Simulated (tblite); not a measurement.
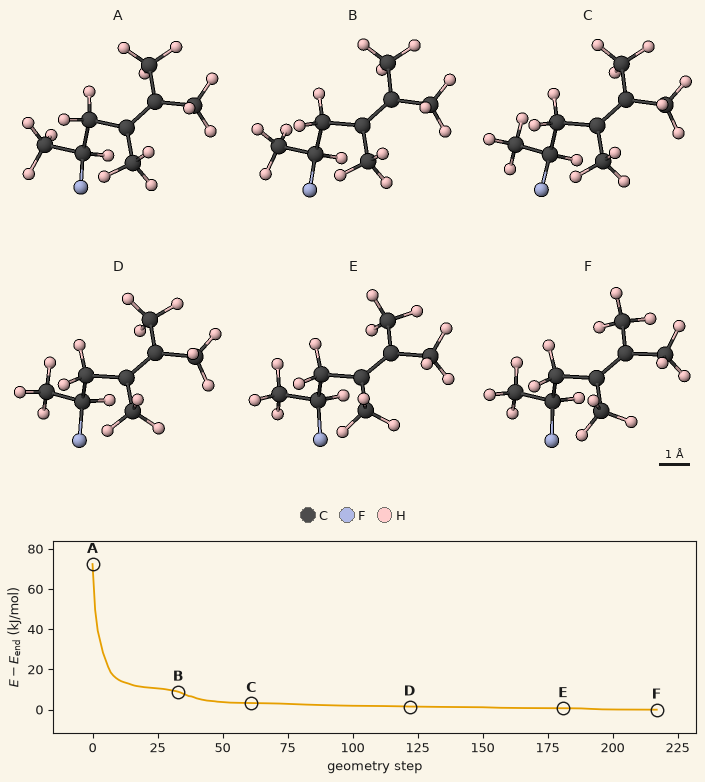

Frames of a relaxation of C₈H₁₅F, marked on the history of the run. The picture is a ball-and-stick view, seen at a tilt.

Computed with tblite 0.8.0, GFN2-xTB geometry optimisation, gas phase. 

Describe the path.

Over 217 geometry steps the energy falls by 72.4 kJ/mol. An H atom moves most after the best rigid fit: 1.10 Å. Largest moves by element: H 1.10 Å, F 0.43 Å, C 0.35 Å. Some distances before and after: C–H 1.133 → 1.088 Å, C–C 1.477 → 1.504 Å, C–H 1.113 → 1.088 Å, C–C 1.516 → 1.533 Å. Bond angles that change, for instance: C–C–C 123.5° → 114.3°, H–C–H 114.5° → 108.3°, C–C–C 117.9° → 122.9°. Among other motions, groups turn about C–C by about 50°, C–C by about 40°, C–C by about 40°. From step 0 to 33: an H atom moves most (0.33 Å), energy −63.5 kJ/mol. From step 33 to 61: an H atom moves most (0.54 Å), energy −5.63 kJ/mol. From step 61 to 122: F and H atoms move most (0.42 Å), energy −1.73 kJ/mol. From step 122 to 181: an H atom moves most (0.40 Å), energy −0.84 kJ/mol. From step 181 to 217: an H atom moves most (0.35 Å), energy −0.71 kJ/mol.

```json
{"step": "0", "E − E(0), kJ/mol": "0.00"}
{"step": "1", "E − E(0), kJ/mol": "-22.74"}
{"step": "2", "E − E(0), kJ/mol": "-33.15"}
{"step": "3", "E − E(0), kJ/mol": "-38.52"}
{"step": "4", "E − E(0), kJ/mol": "-43.99"}
{"step": "5", "E − E(0), kJ/mol": "-47.52"}
{"step": "6", "E − E(0), kJ/mol": "-51.12"}
{"step": "7", "E − E(0), kJ/mol": "-53.91"}
{"step": "8", "E − E(0), kJ/mol": "-55.48"}
{"step": "9", "E − E(0), kJ/mol": "-56.64"}
{"step": "10", "E − E(0), kJ/mol": "-57.55"}
{"step": "21", "E − E(0), kJ/mol": "-61.40"}
{"step": "32", "E − E(0), kJ/mol": "-63.19"}
{"step": "43", "E − E(0), kJ/mol": "-67.67"}
{"step": "54", "E − E(0), kJ/mol": "-68.98"}
{"step": "64", "E − E(0), kJ/mol": "-69.21"}
{"step": "75", "E − E(0), kJ/mol": "-69.60"}
{"step": "86", "E − E(0), kJ/mol": "-70.05"}
{"step": "97", "E − E(0), kJ/mol": "-70.44"}
{"step": "108", "E − E(0), kJ/mol": "-70.60"}
{"step": "119", "E − E(0), kJ/mol": "-70.80"}
{"step": "130", "E − E(0), kJ/mol": "-71.03"}
{"step": "141", "E − E(0), kJ/mol": "-71.11"}
{"step": "152", "E − E(0), kJ/mol": "-71.34"}
{"step": "163", "E − E(0), kJ/mol": "-71.59"}
{"step": "173", "E − E(0), kJ/mol": "-71.68"}
{"step": "184", "E − E(0), kJ/mol": "-71.75"}
{"step": "195", "E − E(0), kJ/mol": "-72.24"}
{"step": "206", "E − E(0), kJ/mol": "-72.39"}
{"step": "217", "E − E(0), kJ/mol": "-72.44"}
```
